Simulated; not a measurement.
**C3H9DyS3: a changed input and its effect**

System: C3H9DyS3 (Dy(SMe)3), multiplicity 6.
Method of run A: UHF/def2-TZVP.

The geometry comes from this level: r2SCAN-D4/def2-SVP. Text and figures count atoms from 1; the logs count them from 0 in places.

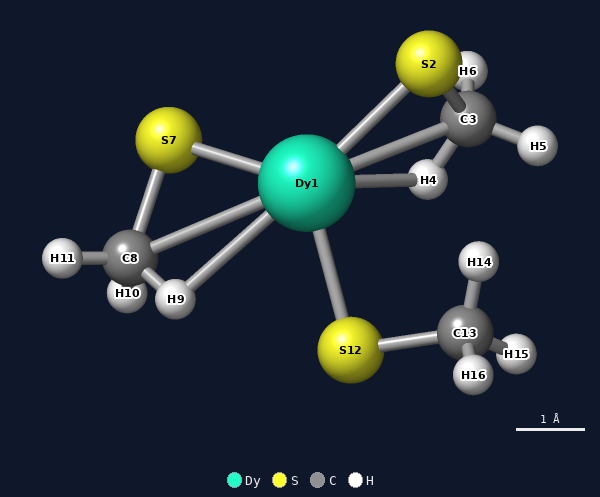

The structure as given in the input (ball-and-stick view, seen at a tilt; atoms are numbered from 1 in the order of the input). Sticks mark near contacts. Bond lengths as drawn: C–Dy 2.84 to 3.04 Å, C–H 1.10 to 1.12 Å, C–S 1.83 to 1.84 Å, Dy–H 2.36 to 2.62 Å and Dy–S 2.52 to 2.55 Å.

### Input, run A
```yaml
crystal:
  periodic: [false, false, false]
  atoms:
    - {symbol: Dy, position_ang: [0.266394, 0.924317, 0.462805]}
    - {symbol: S, position_ang: [2.708083, 0.325932, 0.810919]}
    - {symbol: C, position_ang: [2.314825, -0.678702, -0.673034]}
    - {symbol: H, position_ang: [1.240274, -0.650610, -1.004075]}
    - {symbol: H, position_ang: [2.511936, -1.744673, -0.485941]}
    - {symbol: H, position_ang: [2.905924, -0.345469, -1.537777]}
    - {symbol: S, position_ang: [-0.262180, 2.905175, -1.001147]}
    - {symbol: C, position_ang: [-2.036057, 2.496728, -0.747472]}
    - {symbol: H, position_ang: [-2.203933, 1.647974, -0.044768]}
    - {symbol: H, position_ang: [-2.502383, 2.209184, -1.701159]}
    - {symbol: H, position_ang: [-2.562859, 3.368192, -0.331639]}
    - {symbol: S, position_ang: [-1.489259, -0.918036, 0.543153]}
    - {symbol: C, position_ang: [-0.389868, -2.180189, 1.305650]}
    - {symbol: H, position_ang: [0.610874, -1.783654, 1.559378]}
    - {symbol: H, position_ang: [-0.260791, -3.024633, 0.612686]}
    - {symbol: H, position_ang: [-0.850971, -2.551535, 2.232431]}
basis:
  gaussian: {orbitals: def2-TZVP, initial_orbitals: start.molden}
magnetization: {spin_polarized: true, initial_magnetization: 5}
hamiltonian: {xc: hf}
scf: {omitted_lower_state_checks: [starts]}
output: {forces: true, orbitals: {seedname: orbitals}}
```

Command:
```bash
dft run in.yaml --threads 4 --pin off --events-out ev --progress --plain --max-ram 6963MiB
```

Hardware: 4 threads of Arm Neoverse V1, 23 GiB of memory available, shared host.

### Output (run A)
```
Functional definition: HF
  exchange = exact_x
  correlation = 0
these checks for a lower state are left out or cut short: starts
basis functions trapped inside cores are left out: 1
2473 factors; integrals over basis functions are off by at most 1.3e-3 eV
mean field evaluation 1: about -59686.1361 eV, gradient 3.7e1 eV
mean field evaluation 2: about -59688.0927 eV, gradient 2.2e0 eV
mean field evaluation 4: about -59688.2314 eV, gradient 2.3e0 eV
mean field evaluation 8: about -59688.2856 eV, gradient 1.1e-1 eV
mean field evaluation 16: about -59688.2887 eV, gradient 2.0e-2 eV
mean field evaluation 32: about -59688.2891 eV, gradient 1.1e-8 eV
mean field -59688.28909813 eV, -2193.5041661808 hartree, gradient 1.2e-8 eV, S^2 8.762073; 0 other end points of the search recorded, 0 dependent functions left out
the calculation of the forces begins
reference -59688.28909813 eV, -2193.5041661808 hartree; 59, 54 occupied and 291, 296 virtual orbitals, 2473 factors
Total energy: -59688.28909813 eV, -2193.5041661808 hartree
Atom 0 at     0.266394     0.924317     0.462805 Å, force    -0.068005     0.242008     0.317038 eV/Å
Atom 1 at     2.708083     0.325932     0.810919 Å, force     0.646869    -0.199308    -0.027890 eV/Å
Atom 2 at     2.314825    -0.678702    -0.673034 Å, force     0.048554    -0.525953    -0.618111 eV/Å
Atom 3 at     1.240274    -0.650610    -1.004075 Å, force     0.741219    -0.061552     0.099322 eV/Å
Atom 4 at     2.511936    -1.744673    -0.485941 Å, force    -0.104263     0.705049    -0.092885 eV/Å
Atom 5 at     2.905924    -0.345469    -1.537777 Å, force    -0.375409    -0.187037     0.573969 eV/Å
Atom 6 at    -0.262180     2.905175    -1.001147 Å, force    -0.346484     0.623474    -0.384049 eV/Å
Atom 7 at    -2.036057     2.496728    -0.747472 Å, force    -0.658828    -0.058812     0.033239 eV/Å
Atom 8 at    -2.203933     1.647974    -0.044768 Å, force     0.015211     0.636889    -0.489132 eV/Å
Atom 9 at    -2.502383     2.209184    -1.701159 Å, force     0.317766     0.195984     0.615289 eV/Å
Atom 10 at    -2.562859     3.368192    -0.331639 Å, force     0.350288    -0.553894    -0.269218 eV/Å
Atom 11 at    -1.489259    -0.918036     0.543153 Å, force    -0.334894    -0.745199     0.266781 eV/Å
Atom 12 at    -0.389868    -2.180189     1.305650 Å, force     0.247169    -0.513583     0.276394 eV/Å
Atom 13 at     0.610874    -1.783654     1.559378 Å, force    -0.680146    -0.329269    -0.145716 eV/Å
Atom 14 at    -0.260791    -3.024633     0.612686 Å, force    -0.079646     0.531451     0.421634 eV/Å
Atom 15 at    -0.850971    -2.551535     2.232431 Å, force     0.280599     0.239753    -0.576665 eV/Å
Dipole moment:    -0.151874    -0.173565     0.352240 e Å
Checks for a lower state left out: starts
```

The input of run B differs as follows (lines with − go, lines with + come):
```diff
-hamiltonian: {xc: hf}
+hamiltonian: {xc: r2scan, dispersion: d4}
```

Predict how the results change.

The total energies belong to different models, so their difference says nothing on which is more stable or more accurate. The largest force goes from 0.859 to 0.349 eV/Å. The HOMO goes from −9.29 to −5.77 eV. The LUMO goes from 0.24 to −4.44 eV. The dipole moment goes from 2.02 to 1.79 D.

### Output (run B)
```
Functional definition: r2SCAN
  parameter k0 = 0.174
  parameter k1 = 0.065
  parameter a1 = 4.9479
  exchange = r2scan_x(k0 = k0, k1 = k1, a1 = a1)
  correlation = r2scan_c
these checks for a lower state are left out or cut short: starts
basis functions trapped inside cores are left out: 1
2555 factors; their error is unknown
mean field evaluation 1: about -59826.5741 eV, gradient 1.1e1 eV
mean field evaluation 2: about -59826.7716 eV, gradient 5.5e-1 eV
mean field evaluation 4: about -59826.7194 eV, gradient 5.1e-1 eV
mean field evaluation 8: about -59826.7225 eV, gradient 1.4e-1 eV
mean field evaluation 16: about -59826.7229 eV, gradient 5.4e-3 eV
mean field -59826.72291699 eV, -2198.5915151903 hartree, gradient 6.0e-6 eV, S^2 8.763707; 0 other end points of the search recorded, 0 dependent functions left out
the calculation of the forces begins
reference -59826.72294322 eV, -2198.5915161542 hartree; 59, 54 occupied and 291, 296 virtual orbitals, 2555 factors
Total energy: -59826.85002238 eV, -2198.5961862270 hartree
Atom 0 at     0.266394     0.924317     0.462805 Å, force     0.003081    -0.013280     0.016833 eV/Å
Atom 1 at     2.708083     0.325932     0.810919 Å, force     0.008803    -0.079229    -0.129502 eV/Å
Atom 2 at     2.314825    -0.678702    -0.673034 Å, force     0.018093    -0.146117    -0.173281 eV/Å
Atom 3 at     1.240274    -0.650610    -1.004075 Å, force     0.219042    -0.010885     0.049617 eV/Å
Atom 4 at     2.511936    -1.744673    -0.485941 Å, force    -0.063446     0.316267    -0.014625 eV/Å
Atom 5 at     2.905924    -0.345469    -1.537777 Å, force    -0.173642    -0.059619     0.273324 eV/Å
Atom 6 at    -0.262180     2.905175    -1.001147 Å, force    -0.169966    -0.014972    -0.007340 eV/Å
Atom 7 at    -2.036057     2.496728    -0.747472 Å, force    -0.225345    -0.019831    -0.007801 eV/Å
Atom 8 at    -2.203933     1.647974    -0.044768 Å, force     0.051772     0.215715    -0.180395 eV/Å
Atom 9 at    -2.502383     2.209184    -1.701159 Å, force     0.172521     0.085081     0.291626 eV/Å
Atom 10 at    -2.562859     3.368192    -0.331639 Å, force     0.185704    -0.255886    -0.114874 eV/Å
Atom 11 at    -1.489259    -0.918036     0.543153 Å, force     0.056500    -0.113172     0.066075 eV/Å
Atom 12 at    -0.389868    -2.180189     1.305650 Å, force     0.138564    -0.200229     0.107228 eV/Å
Atom 13 at     0.610874    -1.783654     1.559378 Å, force    -0.287038    -0.094868    -0.082036 eV/Å
Atom 14 at    -0.260791    -3.024633     0.612686 Å, force    -0.049765     0.259058     0.176005 eV/Å
Atom 15 at    -0.850971    -2.551535     2.232431 Å, force     0.115120     0.131966    -0.270854 eV/Å
Dipole moment:    -0.140309    -0.195876     0.285344 e Å
Checks for a lower state left out: starts
```

### The two runs side by side

```csv
quantity,run A,run B
outcome,converged,converged
total energy (hartree),−2193.504166,−2198.596186
HOMO (eV),−9.29,−5.77
LUMO (eV),0.24,−4.44
dipole moment (D),2.02,1.79
⟨S²⟩,8.762,8.764
largest force (eV/Å),0.859,0.349
basis functions,351,351
wall time (shared host),4.7 min,6 min
```
